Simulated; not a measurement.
# Quasiparticle gap of Ti2CO2/Ti2CO2 (MXene bilayer), part 2 of 2

Aim: the quasiparticle gap of Ti2CO2/Ti2CO2 (MXene bilayer), starting from HSE06.

HSE06, then G0W0 on it, plane waves, PAW. Known limits of the many-body steps: not at the basis limit; coarse mesh for a sheet.

So far. Step 2 (HSE06 levels on the mesh and at the corners of the zone): The gap is indirect, with the least direct gap 0.53 eV higher.

In doubt: masses and optical values from hybrid runs of this build are listed as unsure, which bears on the screening that GW takes from such a start.

## (3) The quasiparticle correction

Now the one-shot GW correction: screening in the RPA, then the self-energy of the levels asked for. This step takes PAW set soft_1 files.

This step: G0W0 on HSE06, plane waves, PAW; PAW set soft_1.

input.yaml reads:

```yaml
crystal:
  lattice:
    - [2.9826688811, 0.0, 0.0]
    - [-1.4913344405, 2.5830670221, 0.0]
    - [0.0, 0.0, 46.4]
  atoms:
    - { symbol: C, position: [0.0, 0.0, 0.4225925787] }
    - { symbol: Ti, position: [0.3333333333, 0.6666666667, 0.4504337059] }
    - { symbol: Ti, position: [0.6666666667, 0.3333333333, 0.394745721] }
    - { symbol: O, position: [0.6666666667, 0.3333333333, 0.469926986] }
    - { symbol: O, position: [0.3333333333, 0.6666666667, 0.375140669] }
    - { symbol: C, position: [0.3333333333, 0.6666666667, 0.5774074213] }
    - { symbol: Ti, position: [0.6666666667, 0.3333333333, 0.605254279] }
    - { symbol: Ti, position: [0.0, 0.0, 0.5495662941] }
    - { symbol: O, position: [0.0, 0.0, 0.624859331] }
    - { symbol: O, position: [0.6666666667, 0.3333333333, 0.530073014] }
  periodic: [true, true, false]
kpoints:
  mp_grid: { grid: [6, 6, 1] }
hamiltonian:
  xc: hse06
  pseudopotentials: { kind: paw, paw: { folder: soft_1 } }
scf:
  occupations: { method: fixed }
gw:
  n_empty_bands: 153
  ecut_chi: 33
  qp_bands: [v3, c3]
  qp_kpoints: band_edges
  screening: { model: contour_deformation }
```

The run is started by

```console
> dft run input.yaml --threads 4 --pin off --max-ram 17510MiB --backend cpu --events-out ev --progress --plain --runs-dir out
```

Numbers of over 12 decimals in the logs are rounded to 6 here.

Output:

```text
[...]
Crystal: 10 atoms, lattice volume = 357.486 Å³
Basis set: ecut = 420 eV, 6815 PW (Γ)
Bands: 50, of which v1, the nominal top of the filled ones, is band 40 counted from 1 (39 counted from 0)
Symmetry: 12 space group operations
[...]
k-points: 7 of 36
[...]
SCF iter  12: F=-12780.625154 eV  HF=-12780.625156 eV  |F-HF|=1.15e-6  |Δ(HF+E_count)|=   1.71e-5  Δρ=2.85e-5  dr2=2.73e-6  ethr=1.43e-7  ⟨swp⟩=3.0  Hψ=798  notcnv=0
SCF 1 stopped early in 12 iterations: F = -12780.625154 eV  dr2 = 2.73e-6
[...]
Frozen-core exchange: fock
SCF iter   1: F=—  HF=-12778.689688 eV  |F-HF|=—  |Δ(HF+E_count)|=         —  Δρ=1.77e-2  dr2=1.59e0  ethr=3.41e-8  ⟨swp⟩=11.1  Hψ=2769  notcnv=0
[...]
SCF iter   8: F=-12778.352009 eV  HF=-12778.352021 eV  |F-HF|=1.18e-5  |Δ(HF+E_count)|=   1.86e-5  Δρ=7.02e-5  dr2=3.12e-5  ethr=3.41e-8  ⟨swp⟩=4.1  Hψ=1144  notcnv=0
SCF 2 stopped early in 8 iterations: F = -12778.352009 eV  dr2 = 3.12e-5
hybrid outer 1: dexx = +9.547e-2 eV, tail = 2.86e-4 eV
[...]
Frozen-core exchange: fock
SCF iter   1: F=—  HF=-12778.350284 eV  |F-HF|=—  |Δ(HF+E_count)|=         —  Δρ=1.41e-4  dr2=1.10e-4  ethr=1.79e-6  ⟨swp⟩=3.9  Hψ=909  notcnv=0
[...]
SCF iter   2: F=—  HF=-12778.350263 eV  |F-HF|=—  |Δ(HF+E_count)|=   2.13e-5  Δρ=2.27e-5  dr2=2.78e-6  ethr=1.42e-9  ⟨swp⟩=4.7  Hψ=2062  notcnv=0
eigensolver tolerance schedule: the retry pair's looser diagonalisation over-reported the residual by 0.12 of it (diagonalisation noise at 0.12 of the residual, at the tolerance the schedule requests for it); recorded, not acted on — ethr = c·dr2/N_el stays at c = 1.0e-1
SCF iter   3: F=—  HF=-12778.350283 eV  |F-HF|=—  |Δ(HF+E_count)|=   1.96e-5  Δρ=1.63e-5  dr2=1.08e-6  ethr=1.27e-9  ⟨swp⟩=6.0  Hψ=1290  notcnv=0
[...]
SCF iter   7: F=-12778.350284 eV  HF=-12778.350284 eV  |F-HF|=5.17e-9  |Δ(HF+E_count)|=   1.45e-8  Δρ=1.36e-6  dr2=4.94e-8  ethr=1.67e-11  ⟨swp⟩=4.0  Hψ=1025  notcnv=0
SCF 3 converged in 7 iterations: F = -12778.350284 eV  dr2 = 4.94e-8
[...]
NSCF: frozen V_eff on 7 k-points
Exchange-term sweep: 0 of 7 (spin, k) points
Exchange-term sweep: 1 of 7 (spin, k) points
Exchange-term sweep: 2 of 7 (spin, k) points
Exchange-term sweep: 3 of 7 (spin, k) points
Exchange-term sweep: 4 of 7 (spin, k) points
Exchange-term sweep: 5 of 7 (spin, k) points
Exchange-term sweep: 6 of 7 (spin, k) points
Exchange-term sweep: 7 of 7 (spin, k) points
G₀W₀ screening: q 1/7
[... further progress lines ...]
[...]
Free energy (F): -12778.350286 eV
Frozen-core exchange: fock
[...]
Internal energy: -12778.350286 eV  (E = F + TS)
E sigma→0 (E₀):  -12778.350286 eV
Fermi energy:    -6.330669 eV
[...]
--- Band table (eV; the first three rows and the last of 7) ---
  k-point 0: bands = [... 36 lower, -6.3505, -6.3505, -6.3307, -6.3307, -4.8165, -4.8165, -4.8146, -4.8146, ... 1 higher]
  k-point 1: bands = [... 36 lower, -7.6997, -7.5232, -7.4645, -7.4524, -4.8137, -4.7738, -3.9520, -3.9427, ... 1 higher]
  k-point 2: bands = [... 36 lower, -8.5688, -8.5314, -8.1458, -8.1377, -5.1559, -5.1070, -3.5126, -3.5068, ... 1 higher]
  k-point 6: bands = [... 36 lower, -10.0093, -9.8246, -9.8246, -9.5812, -4.1390, -4.1390, -3.6068, -3.6068, ... 1 higher]
  the weakly bound empty levels are not read free of the cell's end (exact_exchange)
  guard bands above this table: 5 of the run's 50 bands. The solve was not asked for them (output.publish_guard_bands: true or output.eigenvalues: true publishes all)
--- G₀W₀: contour deformation, 7 samples at zero and on the imaginary axis and 2 off it, 36 q-points, 153 empty bands' worth ---
  eigenvalues of the whole cell's RPA ε∞ on this k-mesh (on a slab, of 1 + 4πα/V) = 1.2190, 5.2907, 5.2907; static W/v taken at q = 0 is 0.340836
  gw.qp_kpoints: band_edges: 5 of 7 stored k-points solved, in 1 pass; an edge of the gap read off the rows below is read off those points alone
    valence top: of the k-points left out ik 4 came nearest to being solved in a further pass, in band 40 (counted from 1, as in the quasiparticle table): it holds the edge there only if its correction is more favourable than any solved in that band by at least 1.901 eV; those differ by 0.083 eV
    conduction bottom: of the k-points left out ik 4 came nearest to being solved in a further pass, in band 41 (counted from 1, as in the quasiparticle table): it holds the edge there only if its correction is more favourable than any solved in that band by at least 0.691 eV; those differ by 0.222 eV
  `?` marks the rows in doubt; gw_qp.tsv's column doubts and the gw_qp event give each row's grounds
    ik  band        ε_KS         Σx   Σc(E_QP)       V_xc       Z   E_QP_lin       E_QP  E_QP is
     0    38     -6.3505   -19.6471     1.9063   -18.6200  0.7532    -5.4886    -5.4714  root
     0    39     -6.3307   -19.6756     1.9079   -18.6498  0.7535    -5.4657    -5.4485  root
     0    40     -6.3307   -19.6756     1.9079   -18.6498  0.7535    -5.4657    -5.4485  root
     0    41     -4.8165   -13.1888    -5.2499   -19.6261  0.7273    -3.5329    -3.6291  root
     0    42     -4.8165   -13.1888    -5.2499   -19.6261  0.7273    -3.5329    -3.6291  root
     0    43     -4.8146   -13.1875    -5.2539   -19.6284  0.7272    -3.5312    -3.6276  root
     1    38     -7.5232   -21.2474     2.8523   -19.1766  0.7470    -6.7570    -6.7417  root
     1    39     -7.4645   -18.9404     1.6274   -18.2224  0.7440    -6.5746    -6.5551  root
     1    40     -7.4524   -18.9583     1.6237   -18.2455  0.7441    -6.5610    -6.5414  root
     1    41     -4.8137   -13.0910    -4.9439   -19.1178  0.7304    -3.6589    -3.7308  root
     1    42     -4.7738   -13.2224    -4.9227   -19.2320  0.7292    -3.6125    -3.6870  root
     1    43     -3.9520   -13.2474    -5.7595   -20.1596  0.7133    -2.7049    -2.7992  root
     2    38     -8.5314   -20.7788     2.8432   -18.7671  0.7366    -7.7188    -7.6999  root
     2    39     -8.1458   -19.1876     2.1676   -17.9164  0.7401    -7.2698    -7.2493  root
     2    40     -8.1377   -19.2080     2.1691   -17.9352  0.7403    -7.2618    -7.2414  root
     2    41     -5.1559   -13.3282    -4.4007   -18.7387  0.7368    -4.0862    -4.1462  root ?
     2    42     -5.1070   -13.4400    -4.3855   -18.8386  0.7356    -4.0336    -4.0938  root
     2    43     -3.5126   -13.4529    -6.1006   -20.7593  0.7061    -2.1977    -2.3068  root ?
     3    38     -8.6136   -20.9416     3.1194   -18.5927  0.7378    -7.8595    -7.8430  root
     3    39     -8.1447   -19.5792     2.4682   -17.9711  0.7419    -7.3038    -7.2847  root
     3    40     -8.1344   -19.6119     2.4742   -17.9970  0.7422    -7.2940    -7.2750  root
     3    41     -5.3482   -13.3565    -4.2473   -18.5692  0.7394    -4.3127    -4.3829  root
     3    42     -5.2867   -13.5167    -4.2019   -18.6856  0.7382    -4.2496    -4.3196  root
     3    43     -3.6561   -12.9343    -5.9600   -19.9764  0.7094    -2.4926    -2.5742  root
     6    38     -9.8246   -22.3382     3.6349   -19.4963  0.7151    -9.0510    -9.0316  root
     6    39     -9.8246   -22.3382     3.6349   -19.4963  0.7151    -9.0510    -9.0316  root
     6    40     -9.5812   -23.0955     3.7172   -20.2067  0.7216    -8.7734    -8.7528  root
     6    41     -4.1390   -13.2406    -5.6587   -20.0472  0.7185    -2.8980    -2.9912  root
     6    42     -4.1390   -13.2406    -5.6587   -20.0472  0.7185    -2.8980    -2.9912  root
     6    43     -3.6068   -12.7180    -6.1929   -20.0349  0.7077    -2.3955    -2.4827  root
```

Run time: 5.9 min. Hardware: 4 threads of Arm Neoverse V1, shared host; peak memory 8.8 GiB; 22 min of CPU time.

This step gave:

```yaml
bands_summed: 193
plane_waves_in_the_screening_matrix: 193
q_points_in_the_mesh: 36
g0w0_gap_on_the_mesh: 1.066 eV
k_of_the_valence_top: 0, 0, 0
k_of_the_conduction_bottom: 0, -0.5, 0
starting_gap_on_the_mesh: 0.9824 eV
z_at_the_valence_top: 0.7535
z_at_the_conduction_bottom: 0.7394
least_direct_g0w0_gap_on_the_computed_points: 1.819 eV
```

The gap on the mesh goes from 0.98 eV to 1.07 eV, a correction of +0.08 eV. Between the two edge states, bare exchange in place of the xc potential would open the gap by 6.24 eV, and correlation takes back 6.16 eV.

Limits: finite bands, cutoff and mesh; coarse mesh for a sheet. v1 is the top filled band, c1 the lowest empty one. The levels before and after the correction (eV, zero at the valence-band top of each column):

```tsv
	conduction bottom	valence top
HSE06	0.98	0.00
G0W0	1.07	0.00
```

```tsv
	level	occupation	energy (eV)
HSE06	Γ v3	2	-0.020
HSE06	Γ v2-v1	2	0.000
HSE06	Γ c1-c3	0	1.514
HSE06	(0 -0.5 0) v3	2	-2.283
HSE06	(0 -0.5 0) v2	2	-1.814
HSE06	(0 -0.5 0) v1	2	-1.804
HSE06	(0 -0.5 0) c1	0	0.982
HSE06	(0 -0.5 0) c2	0	1.044
HSE06	(0 -0.5 0) c3	0	2.675
G0W0	Γ v3	2	-0.023
G0W0	Γ v2-v1	2	0.000
G0W0	Γ c1-c3	0	1.819
G0W0	(0 -0.5 0) v3	2	-2.394
G0W0	(0 -0.5 0) v2	2	-1.836
G0W0	(0 -0.5 0) v1	2	-1.826
G0W0	(0 -0.5 0) c1	0	1.066
G0W0	(0 -0.5 0) c2	0	1.129
G0W0	(0 -0.5 0) c3	0	2.874
```

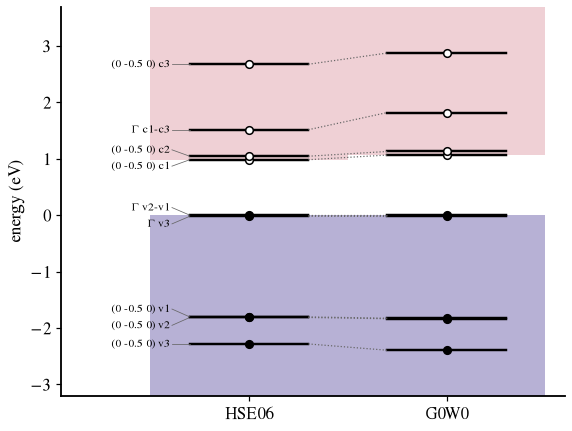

Levels before and after the correction. Shaded: valence and conduction bands. Filled marks are occupied levels, open marks empty ones.

The parts of the quasiparticle energy at the two band edges (eV; QP = start + Σx + Σc − Vxc):

```tsv
run	edge	start	Σx	Σc	Vxc	Z	QP
G0W0	valence top	-6.33	-19.68	1.91	-18.65	0.75	-5.45
G0W0	conduction bottom	-5.35	-13.36	-4.25	-18.57	0.74	-4.38
```

For a hybrid start, Vxc holds its share of exact exchange.

## (4) What came out

| Property | Result |
| --- | --- |
| HSE06 gap | 0.98 eV, indirect |
| G0W0 gap on the mesh | 1.07 eV, from k = Γ to k = (0.000, -0.500, 0.000) |
| GW settings | 6×6×1 mesh, 153 empty bands, screening to 33 eV, PAW set soft_1 files |
| known limits | not at the basis limit; coarse mesh for a sheet |

In words: The correction moves the gap on the mesh from 0.98 eV to 1.07 eV (+0.08 eV): the valence edge shifts by +0.88 eV and the conduction edge by +0.97 eV on the run's own scale; in a sheet such absolute shifts are far from their band limit. Z is 0.75 and 0.74 at the edges, as usual for well-defined quasiparticles. The GW step took 5.9 min, about 2.4 times the 2.5 min of the HSE06 step. Bands and cutoff are finite, so the gap is not at the basis limit. The miss can reach some tenths of an eV and take either sign; the mesh is an error of its own. Mesh or cutoff lie under what a gap needs, so these runs test behaviour and cost; their gaps are not to be quoted. The mesh in the plane is coarse for a sheet; gap and any exciton binding can still move on denser ones.

[Paths, hosts, dates, memory and timing lines, banners, echoed tables and standing remarks are left out of the program output.]

[Logs are printed without paths, hosts, clocks, repeated set-up lines and the standing remarks that a program may print on its own settings, such as how far it seeks lower states.]

[Runs of the session that timed out or met a known fault of the program may be left out.]

[Cells called generated may have been cut or substituted from an entry of the Crystallography Open Database or the Materials Project.]

[Hosts, paths, dates, database ids (printed as entryN), source tags and the programs' standing remarks are cut or masked in the printed files.]
